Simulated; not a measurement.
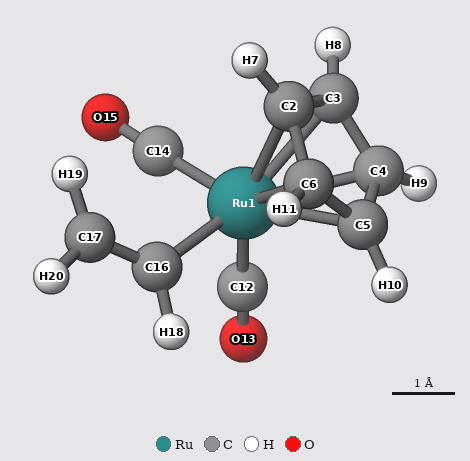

Figure 1. The structure (ball-and-stick view, seen at a tilt; atoms are numbered from 1 in the order of the input). Sticks mark near contacts.

Single-point calculation, with input and output: C$_{9}$H$_{8}$O$_{2}$Ru (charge −1)

- system: C$_{9}$H$_{8}$O$_{2}$Ru (RuCp(CO)2(vinyl)), charge −1, multiplicity 2
- method: UKS TPSS/def2-SVPD

The geometry comes from this level: PBE0-D4/def2-SVP.

### Input file
```yaml
crystal:
  periodic: [false, false, false]
  atoms:
    - {symbol: Ru, position_ang: [0.384626, 0.348962, -0.295005]}
    - {symbol: C, position_ang: [-0.873112, 0.468661, 1.580920]}
    - {symbol: C, position_ang: [0.192194, 1.427480, 1.691280]}
    - {symbol: C, position_ang: [1.418945, 0.722225, 1.691043]}
    - {symbol: C, position_ang: [1.125226, -0.680937, 1.582563]}
    - {symbol: C, position_ang: [-0.286737, -0.824389, 1.536430]}
    - {symbol: H, position_ang: [-1.939191, 0.688285, 1.576294]}
    - {symbol: H, position_ang: [0.073386, 2.507001, 1.772090]}
    - {symbol: H, position_ang: [2.411767, 1.162328, 1.771877]}
    - {symbol: H, position_ang: [1.852271, -1.491154, 1.582350]}
    - {symbol: H, position_ang: [-0.829562, -1.762162, 1.433319]}
    - {symbol: C, position_ang: [1.853163, 0.251013, -1.421739]}
    - {symbol: O, position_ang: [2.779974, 0.184046, -2.095869]}
    - {symbol: C, position_ang: [-0.437778, 1.568185, -1.421365]}
    - {symbol: O, position_ang: [-0.966661, 2.327827, -2.098865]}
    - {symbol: C, position_ang: [-0.499546, -1.152391, -1.408909]}
    - {symbol: C, position_ang: [-1.765451, -1.213771, -1.832748]}
    - {symbol: H, position_ang: [0.134977, -2.029912, -1.600223]}
    - {symbol: H, position_ang: [-2.479494, -0.392566, -1.704567]}
    - {symbol: H, position_ang: [-2.148997, -2.108740, -2.338884]}
basis:
  gaussian: {orbitals: def2-SVPD}
total_charge: -1
magnetization: {spin_polarized: true, initial_magnetization: 1}
hamiltonian: {xc: {name: TPSS}}
scf: {omitted_lower_state_checks: [starts]}
output: {forces: true}
```

Machine: 4 threads of Arm Neoverse V1, 23 GiB of memory available, shared host.

Command:
```bash
dft run in.yaml --threads 4 --pin off --events-out ev --progress --plain --max-ram 6963MiB
```

### Log
```
Error: YAML parse error: error: line 28 column 19: hamiltonian.xc: no functional is named "TPSS"; the names, which are not case-sensitive, are SVWN5, SPW92, PBE, PBE0, PBEsol, revPBE, revPBE0, RPBE, rPW86-PBE, HSE06, wPBEh, LC-wPBE, HISS, HF, BLYP, B3LYP, B3LYP5, BHLYP, CAM-B3LYP, r2SCAN, r2SCANh, r2SCAN0, r2SCAN50, B97, wB97, wB97X, wB97X-V, B97M-V, wB97M-V, B2PLYP, B2GP-PLYP, PBE0-DH, PBE-QIDH
  --> <input>:28:19
   |
26 | total_charge: -1
27 | magnetization: {spin_polarized: true, initial_magnetization: 1}
28 | hamiltonian: {xc: {name: TPSS}}
   |                   ^ hamiltonian.xc: no functional is named "TPSS"; the names, which are not case-sensitive, are SVWN5, SPW92, PBE, PBE0, PBEsol, revPBE, revPBE0, RPBE, rPW86-PBE, HSE06, wPBEh, LC-wPBE, HISS, HF, BLYP, B3LYP, B3LYP5, BHLYP, CAM-B3LYP, r2SCAN, r2SCANh, r2SCAN0, r2SCAN50, B97, wB97, wB97X, wB97X-V, B97M-V, wB97M-V, B2PLYP, B2GP-PLYP, PBE0-DH, PBE-QIDH
29 | scf: {omitted_lower_state_checks: [starts]}
30 | output: {forces: true}
   |
```

### What the run reported

| quantity | value |
| --- | --- |
| outcome | refused by the program |

### What went wrong

A setting was made wrong on purpose: method. The program refused the input: “YAML parse error: error: line 28 column 19: hamiltonian.xc: no functional is named "TPSS" …”

Time and hardware: the run behind this (20 atoms in its input) lasted 0.05 s of wall time on 4 threads of Arm Neoverse V1. The machine was shared, so the time is rough. The program was a development build.
